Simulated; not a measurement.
**Single-point calculation of CaI₂**

- system: CaI₂ (P-3m1, 3 atoms in the cell)
- method: DFT, PBE, plane waves, PAW, no spin polarisation

The structure was built on a prototype by a generator. The geometry comes from this level: r2scan-rvv10. Figures and captions count atoms from 1; the log counts them from 0 in places.

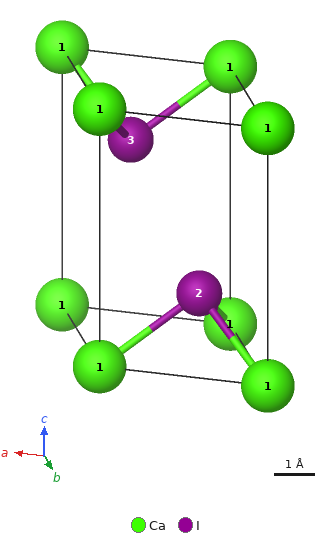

Figure 1. The structure as given in the input (ball-and-stick view of the cell of the calculation, seen at an oblique angle; atoms are numbered from 1 in the order of the input). An atom can appear more than once, as a periodic image. Near neighbours in the periodic cell (some may lie outside the picture): Ca has 6 I at 3.13 Å; I has 3 Ca at 3.13 Å.

Input:
```yaml
crystal:
  lattice:
    - [4.4679960531, 0.0, 0.0]
    - [-2.2339980266, 3.869398086, 0.0]
    - [0.0, 0.0, 6.9731824138]
  atoms:
    - { symbol: Ca, position: [0.0, 0.0, 0.0] }
    - { symbol: I, position: [0.3333333333, 0.6666666667, 0.2540945269] }
    - { symbol: I, position: [0.6666666667, 0.3333333333, 0.7459054731] }
kpoints:
  mp_grid: { grid: [6, 6, 4] }
hamiltonian:
  xc: pbe
scf:
  occupations: { method: fixed }
  n_extra_bands: 4
output:
  forces: true
  stress: true
  eigenvalues: true
  write_density: true
  write_potential: true
  elf: true
  volumetric_format: npy
```

Machine: 4 threads of Arm Neoverse V1, 112 GiB of memory available, shared host.

Run as:
```bash
dft run input.yaml --threads 4 --pin off --max-ram 3686MiB --backend cpu --events-out ev --progress --plain --runs-dir out
```

Output:
```
scf.n_extra_bands = 4 over 22 filled bands (N_el = 44.0): the run solves 26 bands
Engine: dft, aarch64-unknown-linux-gnu
Pseudopotentials: kind: paw
Pseudopotential: Ca, paw, valence charge 10, recommended cutoff 420 eV (normal), Ca.paw
Pseudopotential: I, paw, valence charge 17, recommended cutoff 420 eV (normal), I.paw
Functional definition: PBE
  parameter kappa = 0.804
  parameter beta = 0.06672455060314922
  exchange = pbe_x(kappa = kappa, mu = beta*pi^2/3)
  correlation = pbe_c(beta = beta)
Crystal: 3 atoms, lattice volume = 120.556 Å³
Basis set: ecut = 420 eV, 2357 PW (Γ), exchange–correlation on 60×60×96 points (8 copies of the dense FFT grid, shifted against one another)
Bands: 26, of which v1, the nominal top of the filled ones, is band 22 counted from 1 (21 counted from 0)
Symmetry: 12 space group operations
Space group: P-3m1 (ITA 164), of the structure as read, at distance tolerance 4.9e-5 Å
k-points: 24 of 144
Non-local potential: Ca, projectors of the file, l = 0: 3, l = 1: 2, l = 2: 2
Non-local potential: I, projectors of the file, l = 0: 2, l = 1: 2, l = 2: 2, l = 3: 2
PAW form: soft (Blöchl's): semilocal exchange-correlation on the pseudo side does not see the compensation charge
PAW one-centre angular grid: Ca, 110 points (default); XC on 64 Gauss nodes
PAW one-centre angular grid: I, 590 points (default); XC on 64 Gauss nodes
Initial density: superposition of atomic densities (neutral atoms: chi_scale 0, normalization atom), corrected by the library's trained network
Initial wavefunctions: pseudopotential atomic-orbital guess
Functional: x = pbe(κ = 0.804, μ = 0.2195149727645171), c = pbe(β = 0.06672455060314922)
SCF iter   1: F=—  HF=-16847.583341 eV  |F-HF|=—  |Δ(HF+E_count)|=         —  Δρ=4.36e-4  dr2=2.07e-4  ethr=1.77e-3  ⟨swp⟩=7.1  Hψ=2895  notcnv=0  defer=38
preconditioner: auto → Resta (q_TF=auto, 2.306 Å⁻¹)  ε∞=3.5  [insulator: Δε(μ)=3.471 eV  Ē_g=8.619 eV  n_scr=22 (ndim 8)  ℏωp=13.5 eV  f_vac=0.110  ε∞_Penn≈3.5]
SCF iter   2: F=—  HF=-16847.583708 eV  |F-HF|=—  |Δ(HF+E_count)|=   3.67e-4  Δρ=2.74e-4  dr2=1.13e-4  ethr=4.71e-7  ⟨swp⟩=4.2  Hψ=1680  notcnv=0  defer=48
SCF iter   3: F=—  HF=-16847.583787 eV  |F-HF|=—  |Δ(HF+E_count)|=   7.95e-5  Δρ=1.26e-4  dr2=1.76e-5  ethr=2.58e-7  ⟨swp⟩=2.0  Hψ=826  notcnv=0  defer=44
SCF iter   4: F=—  HF=-16847.583811 eV  |F-HF|=—  |Δ(HF+E_count)|=   2.33e-5  Δρ=5.84e-5  dr2=3.38e-6  ethr=4.00e-8  ⟨swp⟩=3.0  Hψ=1145  notcnv=0  defer=43
SCF iter   5: F=—  HF=-16847.583816 eV  |F-HF|=—  |Δ(HF+E_count)|=   5.41e-6  Δρ=2.40e-5  dr2=1.61e-6  ethr=7.69e-9  ⟨swp⟩=3.0  Hψ=1222  notcnv=0  defer=43
SCF iter   6: F=—  HF=-16847.583816 eV  |F-HF|=—  |Δ(HF+E_count)|=   2.25e-8  Δρ=9.01e-6  dr2=2.76e-7  ethr=3.65e-9  ⟨swp⟩=2.0  Hψ=757  notcnv=0  defer=43
SCF iter   7: F=-16847.583816 eV  HF=-16847.583816 eV  |F-HF|=7.38e-9  |Δ(HF+E_count)|=   4.77e-8  Δρ=1.87e-6  dr2=1.09e-8  ethr=2.27e-10  ⟨swp⟩=17.0  Hψ=5656  notcnv=0
SCF 1 converged in 7 iterations: F = -16847.583816 eV  dr2 = 1.09e-8
  greatest PAW one-centre occupation: 0.999 electrons in one spin orbital (limit 2), on the I atom at site 2 (counted from 0), in its partial waves of l = 2
```

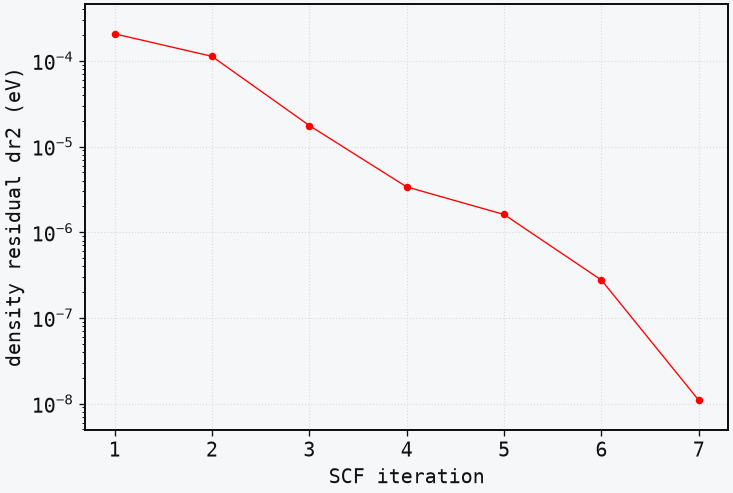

Figure 2. Convergence of the self-consistent field: density residual dr2 against the SCF iteration. The residual falls at every step.

```
SCF converged after 7 iterations
Free energy (F): -16847.583816 eV
Harris-Foulkes:  -16847.583816 eV  (|F-HF|=7.38e-9)
Internal energy: -16847.583816 eV  (E = F + TS)
E sigma→0 (E₀):  -16847.583816 eV
Fermi energy:    4.261021 eV
--- Per-component energies (eV) ---
  E_band       = -947.652163
  E_kinetic    = 655.508386
  E_local      = -5066.587994  (includes V_loc(G=0)·N_el)
  E_nonlocal   = -117.157139
  E_hartree    = 2454.556910
  E_xc         = -393.739611
  E_vxc        = -428.851215  (∫ρ·V_xc dr)
  E_paw        = -10491.999367  (= ΣΔE_a)
  E_vpaw       = -899.677338  (= ΣTr[D̂ρ^β])
  E_aug_tail   = -0.000031  (compensation charges beyond the density's cutoff)
  E_ewald      = -3888.164969
  E_smearing   = -0.000000  (= −TS)
  E_closure    = 0.000000  (closes the sum)
  Σ components = -16847.583816   (vs F -16847.583816, Δ=0.00e0)
--- Forces (eV/Å), atoms counted from 1 ---
  atom   1  Ca     0.00000000    -0.00000000     0.00000000
  atom   2  I     -0.00000000    -0.00000000    -0.00396997
  atom   3  I     -0.00000000     0.00000000     0.00396997
  max |Σ_I F_I| component: 5.78e-19 eV/Å
--- Stress (GPa, compression-positive) ---
        0.950817      -0.000000      -0.000000
       -0.000000       0.950817       0.000000
       -0.000000       0.000000       1.027191
  P = ⅓ Tr σ = 0.9763 GPa (9.763 kbar)
--- Band table (eV; the first three rows and the last of 24) ---
  k-point 0: bands = ["-39.2057", "-39.2057", "-39.2056", "-39.2056", "-39.2006", "-39.2006", "-39.2003", "-39.2003", "-39.1976", "-39.1975", "-35.6267", "-16.6529", "-16.6223", "-16.6223", "-7.2738", "-6.7670", "1.5711", "3.2709", "3.2709", "4.0358", "4.0358", "4.2610", "8.4565", "8.6542", "8.6542", "8.8416"]
  k-point 1: bands = ["-39.2057", "-39.2057", "-39.2056", "-39.2056", "-39.2006", "-39.2006", "-39.2004", "-39.2004", "-39.1975", "-39.1975", "-35.6267", "-16.6530", "-16.6223", "-16.6223", "-7.2123", "-6.8416", "1.8508", "3.3167", "3.3167", "3.7277", "3.9701", "3.9701", "8.5530", "8.6295", "8.6295", "9.2522"]
  k-point 2: bands = ["-39.2057", "-39.2057", "-39.2056", "-39.2056", "-39.2005", "-39.2005", "-39.2004", "-39.2004", "-39.1975", "-39.1975", "-35.6267", "-16.6531", "-16.6223", "-16.6223", "-7.1025", "-6.9644", "2.3915", "2.9802", "3.3731", "3.3731", "3.8941", "3.8941", "8.5372", "8.6050", "8.6050", "9.6426"]
  k-point 23: bands = ["-39.2057", "-39.2056", "-39.2055", "-39.2055", "-39.2006", "-39.2005", "-39.2005", "-39.2005", "-39.1973", "-39.1973", "-35.6243", "-16.6503", "-16.6503", "-16.6391", "-6.7810", "-6.7810", "2.1105", "2.1105", "2.3022", "2.6726", "3.5085", "3.5085", "9.0109", "9.0109", "9.0470", "10.2190"]
```

File rho_z.tsv:
```
# z_ang	rho[e/angstrom^3]
# format = dft-planar-average/11
# lattice	4.467996053	0.000000000	0.000000000
# lattice	-2.233998027	3.869398086	0.000000000
# lattice	0.000000000	0.000000000	6.973182414
# sites	3
# site	20	0.000000000	0.000000000	0.000000000
# site	53	-0.000000000	2.579598724	1.771847486
# site	53	2.233998027	1.289799362	5.201334927
0.000000	5.065032e-1
0.145275	4.835904e-1
0.290549	4.204189e-1
0.435824	3.354100e-1
0.581099	2.578405e-1
0.726373	2.113315e-1
0.871648	2.026790e-1
1.016922	2.246768e-1
1.162197	2.929312e-1
1.307472	4.472808e-1
1.452746	6.665095e-1
1.598021	8.632909e-1
1.743296	9.557276e-1
1.888570	9.079187e-1
2.033845	7.369924e-1
2.179120	5.091659e-1
2.324394	3.150042e-1
2.469669	2.047136e-1
2.614943	1.487600e-1
2.760218	1.075461e-1
2.905493	7.603658e-2
3.050767	5.367280e-2
3.196042	3.926567e-2
3.341317	3.112589e-2
3.486591	2.861328e-2
3.631866	3.112589e-2
3.777140	3.926567e-2
3.922415	5.367280e-2
4.067690	7.603658e-2
4.212964	1.075461e-1
4.358239	1.487600e-1
4.503514	2.047136e-1
4.648788	3.150042e-1
4.794063	5.091659e-1
4.939338	7.369924e-1
5.084612	9.079187e-1
5.229887	9.557276e-1
5.375161	8.632909e-1
5.520436	6.665095e-1
5.665711	4.472808e-1
5.810985	2.929312e-1
5.956260	2.246768e-1
6.101535	2.026790e-1
6.246809	2.113315e-1
6.392084	2.578405e-1
6.537359	3.354100e-1
6.682633	4.204189e-1
6.827908	4.835904e-1
```

File v_z.tsv:
```
# z_ang	v_es[eV]	v_tot[eV]
# format = dft-planar-average/11
# xc	pbe
# density_cutoff_ev	1680
# datasets	Ca=:simpson_from_first_knot:soft	I=:simpson_from_first_knot:soft
# lattice	4.467996053	0.000000000	0.000000000
# lattice	-2.233998027	3.869398086	0.000000000
# lattice	0.000000000	0.000000000	6.973182414
# sites	3
# site	20	0.000000000	0.000000000	0.000000000
# site	53	-0.000000000	2.579598724	1.771847486
# site	53	2.233998027	1.289799362	5.201334927
0.000000	-4.631387e-1	-9.425146e0
0.145275	-1.799417e-1	-9.107039e0
0.290549	6.059982e-1	-8.225836e0
0.435824	1.697687e0	-7.002798e0
0.581099	2.792144e0	-5.776473e0
0.726373	3.501045e0	-4.974013e0
0.871648	3.644548e0	-4.831851e0
1.016922	3.458389e0	-5.155615e0
1.162197	3.337509e0	-5.534067e0
1.307472	3.513200e0	-5.644345e0
1.452746	3.954082e0	-5.439150e0
1.598021	4.478124e0	-5.054990e0
1.743296	4.859004e0	-4.679304e0
1.888570	4.977249e0	-4.436186e0
2.033845	4.912038e0	-4.244970e0
2.179120	4.894812e0	-3.863133e0
2.324394	5.163003e0	-3.068234e0
2.469669	5.847527e0	-1.774569e0
2.614943	6.897669e0	-1.005668e-1
2.760218	8.049895e0	1.669791e0
2.905493	8.960681e0	3.179977e0
3.050767	9.520224e0	4.261746e0
3.196042	9.848069e0	5.005254e0
3.341317	1.002437e1	5.451297e0
3.486591	1.007968e1	5.596739e0
3.631866	1.002437e1	5.451297e0
3.777140	9.848069e0	5.005254e0
3.922415	9.520224e0	4.261746e0
4.067690	8.960681e0	3.179977e0
4.212964	8.049895e0	1.669791e0
4.358239	6.897669e0	-1.005668e-1
4.503514	5.847527e0	-1.774569e0
4.648788	5.163003e0	-3.068234e0
4.794063	4.894812e0	-3.863133e0
4.939338	4.912038e0	-4.244970e0
5.084612	4.977249e0	-4.436186e0
5.229887	4.859004e0	-4.679304e0
5.375161	4.478124e0	-5.054990e0
5.520436	3.954082e0	-5.439150e0
5.665711	3.513200e0	-5.644345e0
5.810985	3.337509e0	-5.534067e0
5.956260	3.458389e0	-5.155615e0
6.101535	3.644548e0	-4.831851e0
6.246809	3.501045e0	-4.974013e0
6.392084	2.792144e0	-5.776473e0
6.537359	1.697687e0	-7.002798e0
6.682633	6.059982e-1	-8.225836e0
6.827908	-1.799417e-1	-9.107039e0
```

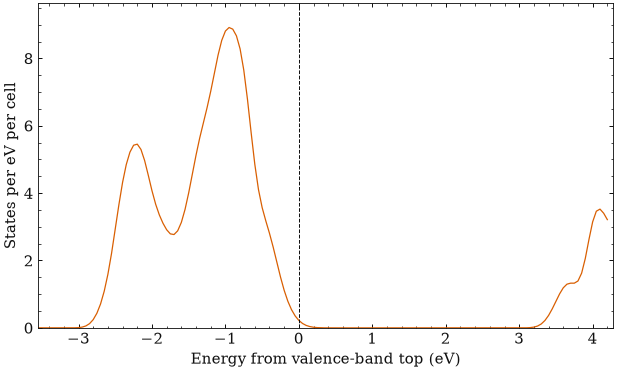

Figure 3. Density of states (the curve is built from the levels of the k mesh with Gaussians 0.3 eV wide, which also blur the band edges), with energies from the valence-band top. There is a gap of 3.47 eV on the k-point mesh. Small ripples come from the finite k-point mesh.

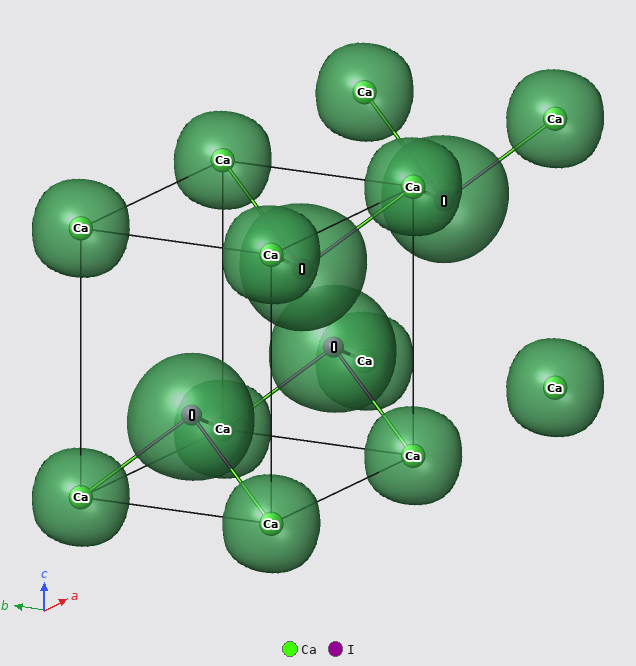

Figure 4. Isosurface of the valence charge density (pseudo) at 0.2 e/Å³ (green), seen at an oblique angle. Sticks mark near contacts. The outline is the cell set on symmetry axes. At this value the density breaks into separate islands; it holds about 85 % of the electrons treated as valence (semicore included). It is pinched off along the Ca–I (3.13 Å) contacts. On the grid the lowest density along these lines, outside the cores, is 0.15 e/Å³ (Ca–I, 3.13 Å). In a PAW calculation such maps are meaningful between the atoms, not at the nuclei.

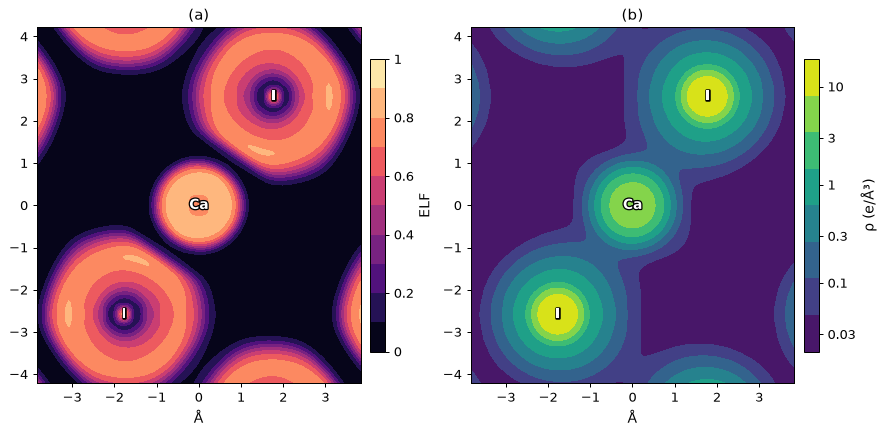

Figure 5. (a) electron localisation function; (b) valence charge density (pseudo) on the (110) plane of the conventional cell. Away from the nuclei the density in this plane falls to 0.003 e/Å³ at its lowest. The strong features right at Ca lie inside the PAW spheres (semicore, d or f shells) and say nothing about bonding.

Summary:

```csv
quantity,value
outcome,converged
space group (tolerance 0.01 Å),P-3m1 (164)
electrons treated,44
free energy,−16847.5838 eV
Fermi energy,4.261 eV
gap on the k-point mesh,3.47 eV
pressure,0.98 GPa
largest force (length of the vector),0.004 eV/Å
wall time,1.9 s (CPU time 6.8 s)
peak memory,0.42 GiB
```

Remarks:

Spin-orbit coupling is left out, which matters for I.
